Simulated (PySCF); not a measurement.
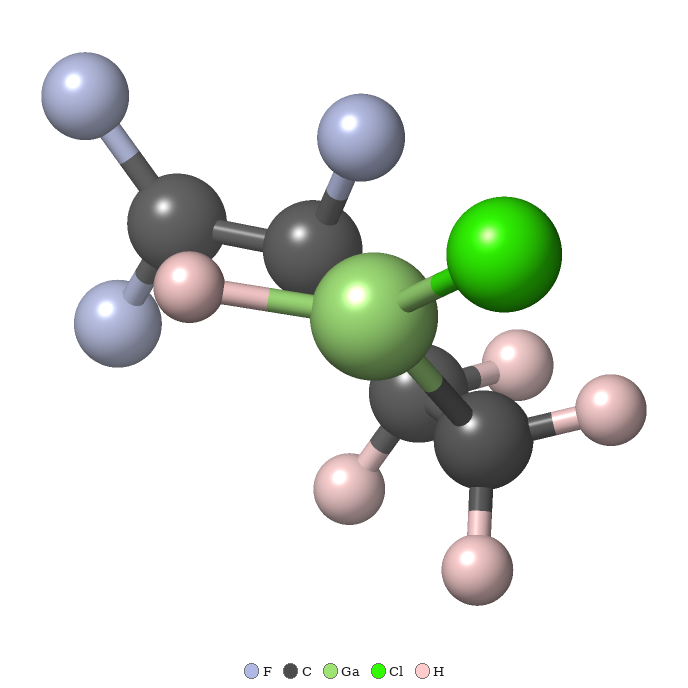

Computed geometry: GFN2-xTB optimisation. No frequency run is at hand to confirm it as a minimum. Level of theory: PBE0/pcSseg-1, gas phase (PySCF 2.14.0).

Give the dipole moment at this level.

Answer. 3.06 D.

What is the HOMO energy (Kohn–Sham orbital)?

Answer. −7.70 eV.

Estimate the HOMO–LUMO gap.

Answer. 6.93 eV.

The geometry is semi-empirical. Around Ga such bond lengths and angles can be off by a tenth of an ångström or more and by several degrees, and values that hang on the shape move with them.

The PBE0/pcSseg-1 NMR shielding run behind this (14 atoms in its input) took 92 s of wall time on one thread of Arm Neoverse N1, with a peak memory of 0.9 GiB. The host was shared with other jobs.
